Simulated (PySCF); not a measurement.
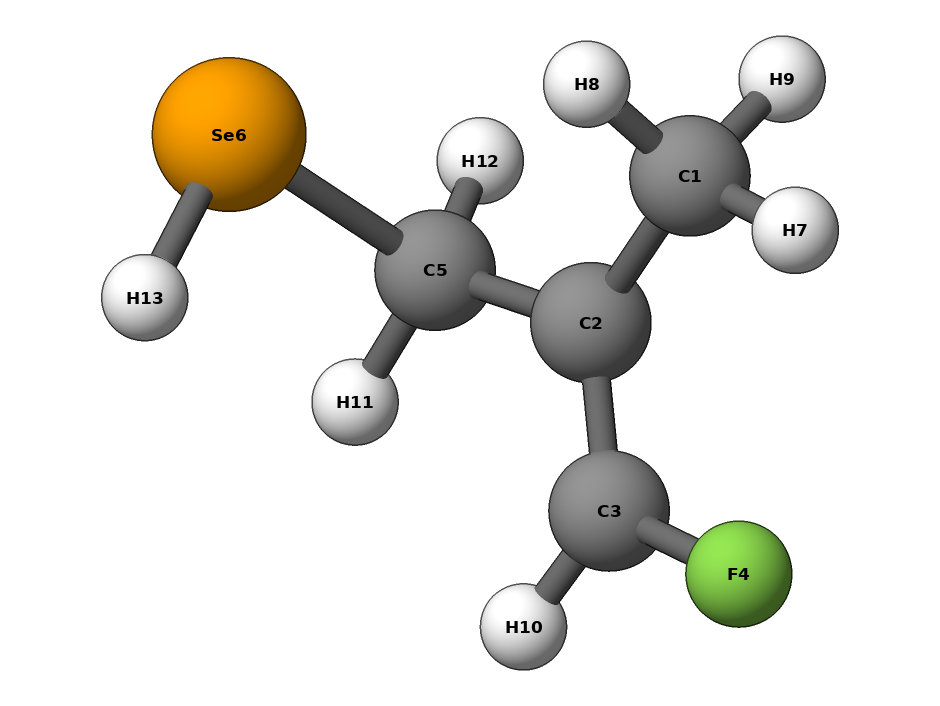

Geometry: a distorted geometry made from a computed GFN2-xTB structure, not a minimum. Level of theory: GIAO PBE0/pcSseg-1 NMR shielding, non-relativistic, gas phase (PySCF 2.14.0). Principal shieldings σ11 ≤ σ22 ≤ σ33, span Ω = σ33 − σ11, skew κ = 3(σiso − σ22)/Ω.

Give the shielding tensors of the F atoms.

| atom | σ11 | σ22 | σ33 | σiso | Ω | κ |
| --- | --- | --- | --- | --- | --- | --- |
| F4 | 194.8 | 301.4 | 358.5 | 284.9 | 163.7 | −0.30 |

Shieldings and span in ppm.

The PBE0/pcSseg-1 NMR shielding run behind this (13 atoms in its input) needed 43 s of wall time on one thread of Arm Neoverse N1, with a peak memory of 0.82 GiB. The host was shared with other jobs.
